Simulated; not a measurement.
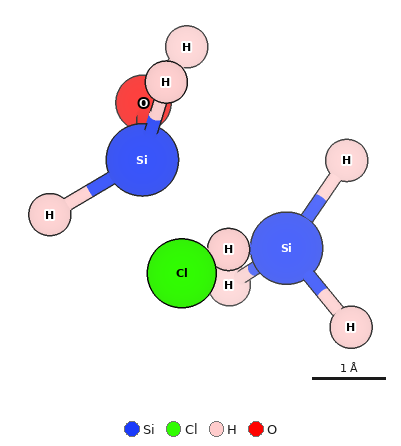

Figure 1. The input geometry (ball-and-stick view, seen at a tilt).

## Molecular dynamics of Si$_{2}$H$_{7}$ClO (part 1 of 3)

- system: Si$_{2}$H$_{7}$ClO
- method: RKS PBE-D4/def2-SVP

It belongs to a series of runs on one base structure; here: dynamics from the highest image of the converged band.

## Input file
```yaml
crystal:
  periodic: [false, false, false]
  atoms:
    - { symbol: Si, position_ang: [-0.076786, -0.188307, 0.194869] }
    - { symbol: Cl, position_ang: [0.867214, 1.030665, 2.227713] }
    - { symbol: H, position_ang: [0.780354, 0.766214, -0.569262] }
    - { symbol: H, position_ang: [-1.408236, 0.090049, 0.788788] }
    - { symbol: O, position_ang: [-0.490608, -1.401993, -0.936059] }
    - { symbol: H, position_ang: [0.1648, -1.547967, -1.64252] }
    - { symbol: Si, position_ang: [1.067552, -2.302198, 1.243957] }
    - { symbol: H, position_ang: [-0.174102, -3.12672, 1.376081] }
    - { symbol: H, position_ang: [1.916254, -2.691616, 0.069731] }
    - { symbol: H, position_ang: [1.887075, -2.389484, 2.504077] }
    - { symbol: H, position_ang: [0.920784, -0.584044, 1.576724] }
basis:
  gaussian: { orbitals: def2-SVP }
hamiltonian:
  xc: pbe
  dispersion: d4
md:
  timestep: 0.5
  n_steps: 200
  ensemble: nve
  temperature: 100.0
  initial_velocities: maxwell_boltzmann
  seed: 6457
```

Machine: 2 threads of Arm Neoverse V1, 24 GiB of memory available, shared host.

Command:
```bash
dft run input.yaml --threads 2 --pin off --max-ram 3072MiB --backend cpu --events-out ev --progress --plain --runs-dir out
```

## Output
```
Engine: dft, aarch64-unknown-linux-gnu
Functional definition: PBE
  parameter kappa = 0.804
  parameter beta = 0.06672455060314922
  exchange = pbe_x(kappa = kappa, mu = beta*pi^2/3)
  correlation = pbe_c(beta = beta)
1136 factors; their error is unknown
mean field evaluation 1: about -30406.8545 eV, gradient 5.3e1 eV
mean field evaluation 2: about -30367.1657 eV, gradient 1.4e2 eV
mean field evaluation 4: about -30411.7375 eV, gradient 1.0e1 eV
mean field evaluation 8: about -30412.0888 eV, gradient 1.6e-1 eV
mean field evaluation 16: about -30412.0036 eV, gradient 2.4e-4 eV
mean field -30412.00359681 eV, -1117.6205181865 hartree, gradient 5.9e-5 eV, S^2 0.000000; 0 other end points of the search recorded, 0 dependent functions left out
the calculation of the forces begins
reference -30412.00363231 eV, -1117.6205194909 hartree; 30, 30 occupied and 73, 73 virtual orbitals, 1136 factors
md step     0: t =     0.00 fs  T =   100.0 K  F+E_penalty+E_count = -30412.26479798 eV  E_kin = 0.116334 eV  conserved = -30412.14846398 eV  (28 SCF iters)
these checks for a lower state are left out or cut short: starts, cluster_reference, orbital_swaps, neighbouring_geometries, increment
1136 factors; their error is unknown
mean field -30412.00230120 eV, -1117.6204705734 hartree, gradient 1.2e-5 eV, S^2 0.000000; 0 other end points of the search recorded, 0 dependent functions left out
the calculation of the forces begins
reference -30412.00233670 eV, -1117.6204718780 hartree; 30, 30 occupied and 73, 73 virtual orbitals, 1136 factors
md step     1: t =     0.50 fs  T =    98.8 K  F+E_penalty+E_count = -30412.26343359 eV  E_kin = 0.114984 eV  conserved = -30412.14844989 eV  (31 SCF iters)
[... from here on the SCF iterations and repeated set-up lines of each step are left out, up to the last step ...]
md step     2: t =     1.00 fs  T =    95.8 K  F+E_penalty+E_count = -30412.25991797 eV  E_kin = 0.111500 eV  conserved = -30412.14841806 eV  (31 SCF iters)
md step     3: t =     1.50 fs  T =    91.4 K  F+E_penalty+E_count = -30412.25474234 eV  E_kin = 0.106367 eV  conserved = -30412.14837490 eV  (31 SCF iters)
md step     4: t =     2.00 fs  T =    86.2 K  F+E_penalty+E_count = -30412.24858075 eV  E_kin = 0.100253 eV  conserved = -30412.14832730 eV  (31 SCF iters)
md step     5: t =     2.50 fs  T =    80.7 K  F+E_penalty+E_count = -30412.24218219 eV  E_kin = 0.093901 eV  conserved = -30412.14828163 eV  (31 SCF iters)
md step     6: t =     3.00 fs  T =    75.7 K  F+E_penalty+E_count = -30412.23626538 eV  E_kin = 0.088021 eV  conserved = -30412.14824410 eV  (30 SCF iters)
md step     7: t =     3.50 fs  T =    71.5 K  F+E_penalty+E_count = -30412.23142604 eV  E_kin = 0.083207 eV  conserved = -30412.14821859 eV  (31 SCF iters)
md step     8: t =     4.00 fs  T =    68.6 K  F+E_penalty+E_count = -30412.22807051 eV  E_kin = 0.079863 eV  conserved = -30412.14820752 eV  (31 SCF iters)
md step     9: t =     4.50 fs  T =    67.2 K  F+E_penalty+E_count = -30412.22637588 eV  E_kin = 0.078164 eV  conserved = -30412.14821142 eV  (31 SCF iters)
md step    10: t =     5.00 fs  T =    67.1 K  F+E_penalty+E_count = -30412.22628047 eV  E_kin = 0.078051 eV  conserved = -30412.14822905 eV  (31 SCF iters)
md step    11: t =     5.50 fs  T =    68.1 K  F+E_penalty+E_count = -30412.22750442 eV  E_kin = 0.079247 eV  conserved = -30412.14825730 eV  (31 SCF iters)
md step    12: t =     6.00 fs  T =    69.9 K  F+E_penalty+E_count = -30412.22959949 eV  E_kin = 0.081308 eV  conserved = -30412.14829181 eV  (29 SCF iters)
md step    13: t =     6.50 fs  T =    71.9 K  F+E_penalty+E_count = -30412.23202261 eV  E_kin = 0.083696 eV  conserved = -30412.14832621 eV  (30 SCF iters)
md step    14: t =     7.00 fs  T =    73.8 K  F+E_penalty+E_count = -30412.23423036 eV  E_kin = 0.085876 eV  conserved = -30412.14835472 eV  (30 SCF iters)
md step    15: t =     7.50 fs  T =    75.1 K  F+E_penalty+E_count = -30412.23577772 eV  E_kin = 0.087406 eV  conserved = -30412.14837156 eV  (30 SCF iters)
md step    16: t =     8.00 fs  T =    75.7 K  F+E_penalty+E_count = -30412.23641093 eV  E_kin = 0.088039 eV  conserved = -30412.14837172 eV  (30 SCF iters)
md step    17: t =     8.50 fs  T =    75.5 K  F+E_penalty+E_count = -30412.23613871 eV  E_kin = 0.087786 eV  conserved = -30412.14835309 eV  (31 SCF iters)
md step    18: t =     9.00 fs  T =    74.7 K  F+E_penalty+E_count = -30412.23526455 eV  E_kin = 0.086946 eV  conserved = -30412.14831815 eV  (29 SCF iters)
md step    19: t =     9.50 fs  T =    74.0 K  F+E_penalty+E_count = -30412.23436318 eV  E_kin = 0.086093 eV  conserved = -30412.14826983 eV  (31 SCF iters)
md step    20: t =    10.00 fs  T =    73.9 K  F+E_penalty+E_count = -30412.23421229 eV  E_kin = 0.085996 eV  conserved = -30412.14821619 eV  (30 SCF iters)
md step    21: t =    10.50 fs  T =    75.2 K  F+E_penalty+E_count = -30412.23567177 eV  E_kin = 0.087504 eV  conserved = -30412.14816773 eV  (30 SCF iters)
md step    22: t =    11.00 fs  T =    78.6 K  F+E_penalty+E_count = -30412.23953336 eV  E_kin = 0.091402 eV  conserved = -30412.14813145 eV  (31 SCF iters)
md step    23: t =    11.50 fs  T =    84.5 K  F+E_penalty+E_count = -30412.24638283 eV  E_kin = 0.098267 eV  conserved = -30412.14811572 eV  (31 SCF iters)
md step    24: t =    12.00 fs  T =    93.1 K  F+E_penalty+E_count = -30412.25648212 eV  E_kin = 0.108358 eV  conserved = -30412.14812362 eV  (31 SCF iters)
md step    25: t =    12.50 fs  T =   104.5 K  F+E_penalty+E_count = -30412.26971724 eV  E_kin = 0.121561 eV  conserved = -30412.14815628 eV  (31 SCF iters)
md step    26: t =    13.00 fs  T =   118.1 K  F+E_penalty+E_count = -30412.28560394 eV  E_kin = 0.137396 eV  conserved = -30412.14820770 eV  (31 SCF iters)
md step    27: t =    13.50 fs  T =   133.3 K  F+E_penalty+E_count = -30412.30336473 eV  E_kin = 0.155094 eV  conserved = -30412.14827092 eV  (31 SCF iters)
md step    28: t =    14.00 fs  T =   149.3 K  F+E_penalty+E_count = -30412.32204098 eV  E_kin = 0.173702 eV  conserved = -30412.14833930 eV  (31 SCF iters)
md step    29: t =    14.50 fs  T =   165.2 K  F+E_penalty+E_count = -30412.34061441 eV  E_kin = 0.192210 eV  conserved = -30412.14840475 eV  (31 SCF iters)
md step    30: t =    15.00 fs  T =   180.2 K  F+E_penalty+E_count = -30412.35812432 eV  E_kin = 0.209661 eV  conserved = -30412.14846381 eV  (30 SCF iters)
md step    31: t =    15.50 fs  T =   193.6 K  F+E_penalty+E_count = -30412.37374747 eV  E_kin = 0.225234 eV  conserved = -30412.14851319 eV  (30 SCF iters)
md step    32: t =    16.00 fs  T =   204.8 K  F+E_penalty+E_count = -30412.38685562 eV  E_kin = 0.238307 eV  conserved = -30412.14854882 eV  (30 SCF iters)
md step    33: t =    16.50 fs  T =   213.6 K  F+E_penalty+E_count = -30412.39706387 eV  E_kin = 0.248496 eV  conserved = -30412.14856818 eV  (29 SCF iters)
md step    34: t =    17.00 fs  T =   219.8 K  F+E_penalty+E_count = -30412.40428000 eV  E_kin = 0.255714 eV  conserved = -30412.14856578 eV  (30 SCF iters)
md step    35: t =    17.50 fs  T =   223.7 K  F+E_penalty+E_count = -30412.40878177 eV  E_kin = 0.260247 eV  conserved = -30412.14853513 eV  (30 SCF iters)
md step    36: t =    18.00 fs  T =   225.9 K  F+E_penalty+E_count = -30412.41130526 eV  E_kin = 0.262836 eV  conserved = -30412.14846899 eV  (29 SCF iters)
md step    37: t =    18.50 fs  T =   227.6 K  F+E_penalty+E_count = -30412.41311055 eV  E_kin = 0.264741 eV  conserved = -30412.14836977 eV  (29 SCF iters)
md step    38: t =    19.00 fs  T =   230.1 K  F+E_penalty+E_count = -30412.41592802 eV  E_kin = 0.267677 eV  conserved = -30412.14825102 eV  (29 SCF iters)
md step    39: t =    19.50 fs  T =   235.2 K  F+E_penalty+E_count = -30412.42172000 eV  E_kin = 0.273578 eV  conserved = -30412.14814202 eV  (29 SCF iters)
md step    40: t =    20.00 fs  T =   244.3 K  F+E_penalty+E_count = -30412.43222696 eV  E_kin = 0.284147 eV  conserved = -30412.14808014 eV  (29 SCF iters)
md step    41: t =    20.50 fs  T =   258.1 K  F+E_penalty+E_count = -30412.44840551 eV  E_kin = 0.300310 eV  conserved = -30412.14809583 eV  (29 SCF iters)
md step    42: t =    21.00 fs  T =   276.6 K  F+E_penalty+E_count = -30412.46997926 eV  E_kin = 0.321780 eV  conserved = -30412.14819901 eV  (29 SCF iters)
md step    43: t =    21.50 fs  T =   298.2 K  F+E_penalty+E_count = -30412.49532593 eV  E_kin = 0.346959 eV  conserved = -30412.14836733 eV  (29 SCF iters, 3 dispersion substeps)
md step    44: t =    22.00 fs  T =   320.8 K  F+E_penalty+E_count = -30412.52181496 eV  E_kin = 0.373257 eV  conserved = -30412.14855763 eV  (29 SCF iters, 3 dispersion substeps)
md step    45: t =    22.50 fs  T =   341.9 K  F+E_penalty+E_count = -30412.54647069 eV  E_kin = 0.397749 eV  conserved = -30412.14872176 eV  (29 SCF iters, 3 dispersion substeps)
md step    46: t =    23.00 fs  T =   359.2 K  F+E_penalty+E_count = -30412.56671082 eV  E_kin = 0.417888 eV  conserved = -30412.14882289 eV  (30 SCF iters, 3 dispersion substeps)
md step    47: t =    23.50 fs  T =   371.4 K  F+E_penalty+E_count = -30412.58091030 eV  E_kin = 0.432064 eV  conserved = -30412.14884590 eV  (29 SCF iters, 3 dispersion substeps)
md step    48: t =    24.00 fs  T =   378.1 K  F+E_penalty+E_count = -30412.58865621 eV  E_kin = 0.439860 eV  conserved = -30412.14879575 eV  (29 SCF iters, 3 dispersion substeps)
md step    49: t =    24.50 fs  T =   380.0 K  F+E_penalty+E_count = -30412.59070276 eV  E_kin = 0.442017 eV  conserved = -30412.14868604 eV  (29 SCF iters, 3 dispersion substeps)
md step    50: t =    25.00 fs  T =   378.4 K  F+E_penalty+E_count = -30412.58873718 eV  E_kin = 0.440196 eV  conserved = -30412.14854082 eV  (29 SCF iters, 3 dispersion substeps)
md step    51: t =    25.50 fs  T =   375.3 K  F+E_penalty+E_count = -30412.58503167 eV  E_kin = 0.436649 eV  conserved = -30412.14838255 eV  (30 SCF iters, 3 dispersion substeps)
md step    52: t =    26.00 fs  T =   372.9 K  F+E_penalty+E_count = -30412.58208444 eV  E_kin = 0.433852 eV  conserved = -30412.14823202 eV  (29 SCF iters, 3 dispersion substeps)
md step    53: t =    26.50 fs  T =   373.2 K  F+E_penalty+E_count = -30412.58228055 eV  E_kin = 0.434173 eV  conserved = -30412.14810758 eV  (30 SCF iters, 3 dispersion substeps)
md step    54: t =    27.00 fs  T =   377.9 K  F+E_penalty+E_count = -30412.58759438 eV  E_kin = 0.439570 eV  conserved = -30412.14802453 eV  (30 SCF iters, 3 dispersion substeps)
md step    55: t =    27.50 fs  T =   388.0 K  F+E_penalty+E_count = -30412.59934452 eV  E_kin = 0.451351 eV  conserved = -30412.14799345 eV  (30 SCF iters, 3 dispersion substeps)
md step    56: t =    28.00 fs  T =   404.0 K  F+E_penalty+E_count = -30412.61801647 eV  E_kin = 0.469994 eV  conserved = -30412.14802239 eV  (30 SCF iters, 3 dispersion substeps)
md step    57: t =    28.50 fs  T =   425.5 K  F+E_penalty+E_count = -30412.64315355 eV  E_kin = 0.495041 eV  conserved = -30412.14811277 eV  (30 SCF iters, 3 dispersion substeps)
md step    58: t =    29.00 fs  T =   451.4 K  F+E_penalty+E_count = -30412.67333892 eV  E_kin = 0.525078 eV  conserved = -30412.14826060 eV  (28 SCF iters, 3 dispersion substeps)
md step    59: t =    29.50 fs  T =   479.5 K  F+E_penalty+E_count = -30412.70627609 eV  E_kin = 0.557822 eV  conserved = -30412.14845416 eV  (28 SCF iters, 3 dispersion substeps)
md step    60: t =    30.00 fs  T =   507.4 K  F+E_penalty+E_count = -30412.73899954 eV  E_kin = 0.590330 eV  conserved = -30412.14866986 eV  (28 SCF iters, 3 dispersion substeps)
md step    61: t =    30.50 fs  T =   532.4 K  F+E_penalty+E_count = -30412.76826648 eV  E_kin = 0.619396 eV  conserved = -30412.14887057 eV  (28 SCF iters, 3 dispersion substeps)
md step    62: t =    31.00 fs  T =   552.0 K  F+E_penalty+E_count = -30412.79116862 eV  E_kin = 0.642167 eV  conserved = -30412.14900202 eV  (28 SCF iters, 3 dispersion substeps)
md step    63: t =    31.50 fs  T =   564.7 K  F+E_penalty+E_count = -30412.80596223 eV  E_kin = 0.656957 eV  conserved = -30412.14900530 eV  (27 SCF iters, 3 dispersion substeps)
md step    64: t =    32.00 fs  T =   570.9 K  F+E_penalty+E_count = -30412.81293658 eV  E_kin = 0.664095 eV  conserved = -30412.14884138 eV  (27 SCF iters, 3 dispersion substeps)
md step    65: t =    32.50 fs  T =   572.8 K  F+E_penalty+E_count = -30412.81493459 eV  E_kin = 0.666407 eV  conserved = -30412.14852727 eV  (27 SCF iters, 3 dispersion substeps)
md step    66: t =    33.00 fs  T =   574.9 K  F+E_penalty+E_count = -30412.81700713 eV  E_kin = 0.668848 eV  conserved = -30412.14815883 eV  (28 SCF iters, 3 dispersion substeps)
md step    67: t =    33.50 fs  T =   582.0 K  F+E_penalty+E_count = -30412.82490988 eV  E_kin = 0.677024 eV  conserved = -30412.14788633 eV  (27 SCF iters, 3 dispersion substeps)
md step    68: t =    34.00 fs  T =   597.4 K  F+E_penalty+E_count = -30412.84283646 eV  E_kin = 0.694997 eV  conserved = -30412.14783971 eV  (27 SCF iters, 3 dispersion substeps)
md step    69: t =    34.50 fs  T =   621.9 K  F+E_penalty+E_count = -30412.87150440 eV  E_kin = 0.723458 eV  conserved = -30412.14804643 eV  (27 SCF iters, 3 dispersion substeps)
md step    70: t =    35.00 fs  T =   652.7 K  F+E_penalty+E_count = -30412.90776046 eV  E_kin = 0.759347 eV  conserved = -30412.14841327 eV  (27 SCF iters, 3 dispersion substeps)
md step    71: t =    35.50 fs  T =   685.2 K  F+E_penalty+E_count = -30412.94596237 eV  E_kin = 0.797176 eV  conserved = -30412.14878686 eV  (27 SCF iters, 3 dispersion substeps)
md step    72: t =    36.00 fs  T =   714.5 K  F+E_penalty+E_count = -30412.98026652 eV  E_kin = 0.831224 eV  conserved = -30412.14904289 eV  (27 SCF iters, 3 dispersion substeps)
md step    73: t =    36.50 fs  T =   737.0 K  F+E_penalty+E_count = -30413.00655214 eV  E_kin = 0.857421 eV  conserved = -30412.14913115 eV  (27 SCF iters, 3 dispersion substeps)
md step    74: t =    37.00 fs  T =   751.4 K  F+E_penalty+E_count = -30413.02325410 eV  E_kin = 0.874184 eV  conserved = -30412.14907056 eV  (28 SCF iters, 3 dispersion substeps)
md step    75: t =    37.50 fs  T =   758.4 K  F+E_penalty+E_count = -30413.03114687 eV  E_kin = 0.882231 eV  conserved = -30412.14891580 eV  (28 SCF iters, 3 dispersion substeps)
md step    76: t =    38.00 fs  T =   759.7 K  F+E_penalty+E_count = -30413.03256098 eV  E_kin = 0.883839 eV  conserved = -30412.14872173 eV  (29 SCF iters, 3 dispersion substeps)
md step    77: t =    38.50 fs  T =   758.2 K  F+E_penalty+E_count = -30413.03052384 eV  E_kin = 0.881993 eV  conserved = -30412.14853086 eV  (28 SCF iters, 3 dispersion substeps)
md step    78: t =    39.00 fs  T =   756.2 K  F+E_penalty+E_count = -30413.02807464 eV  E_kin = 0.879705 eV  conserved = -30412.14836929 eV  (29 SCF iters, 3 dispersion substeps)
md step    79: t =    39.50 fs  T =   756.1 K  F+E_penalty+E_count = -30413.02781798 eV  E_kin = 0.879566 eV  conserved = -30412.14825208 eV  (27 SCF iters, 3 dispersion substeps)
md step    80: t =    40.00 fs  T =   759.4 K  F+E_penalty+E_count = -30413.03165718 eV  E_kin = 0.883469 eV  conserved = -30412.14818808 eV  (28 SCF iters, 3 dispersion substeps)
md step    81: t =    40.50 fs  T =   767.1 K  F+E_penalty+E_count = -30413.04063015 eV  E_kin = 0.892446 eV  conserved = -30412.14818411 eV  (28 SCF iters, 3 dispersion substeps)
md step    82: t =    41.00 fs  T =   779.3 K  F+E_penalty+E_count = -30413.05479051 eV  E_kin = 0.906545 eV  conserved = -30412.14824525 eV  (28 SCF iters, 3 dispersion substeps)
md step    83: t =    41.50 fs  T =   794.9 K  F+E_penalty+E_count = -30413.07312810 eV  E_kin = 0.924754 eV  conserved = -30412.14837400 eV  (28 SCF iters, 3 dispersion substeps)
md step    84: t =    42.00 fs  T =   812.3 K  F+E_penalty+E_count = -30413.09356358 eV  E_kin = 0.945002 eV  conserved = -30412.14856187 eV  (28 SCF iters, 3 dispersion substeps)
md step    85: t =    42.50 fs  T =   828.9 K  F+E_penalty+E_count = -30413.11311157 eV  E_kin = 0.964328 eV  conserved = -30412.14878352 eV  (27 SCF iters, 3 dispersion substeps)
md step    86: t =    43.00 fs  T =   841.8 K  F+E_penalty+E_count = -30413.12831178 eV  E_kin = 0.979321 eV  conserved = -30412.14899065 eV  (27 SCF iters, 3 dispersion substeps)
md step    87: t =    43.50 fs  T =   848.3 K  F+E_penalty+E_count = -30413.13600225 eV  E_kin = 0.986887 eV  conserved = -30412.14911529 eV  (27 SCF iters, 3 dispersion substeps)
md step    88: t =    44.00 fs  T =   846.9 K  F+E_penalty+E_count = -30413.13437164 eV  E_kin = 0.985285 eV  conserved = -30412.14908637 eV  (27 SCF iters, 3 dispersion substeps)
md step    89: t =    44.50 fs  T =   838.2 K  F+E_penalty+E_count = -30413.12399909 eV  E_kin = 0.975129 eV  conserved = -30412.14887015 eV  (27 SCF iters, 3 dispersion substeps)
md step    90: t =    45.00 fs  T =   825.0 K  F+E_penalty+E_count = -30413.10830665 eV  E_kin = 0.959798 eV  conserved = -30412.14850828 eV  (28 SCF iters, 3 dispersion substeps)
```

Time and hardware: the PBE-D4/def2-SVP dynamics run behind this (11 atoms in its input) took 6.7 min (wall time) on 2 threads of Arm Neoverse V1. The machine was shared, and the program was a development build.
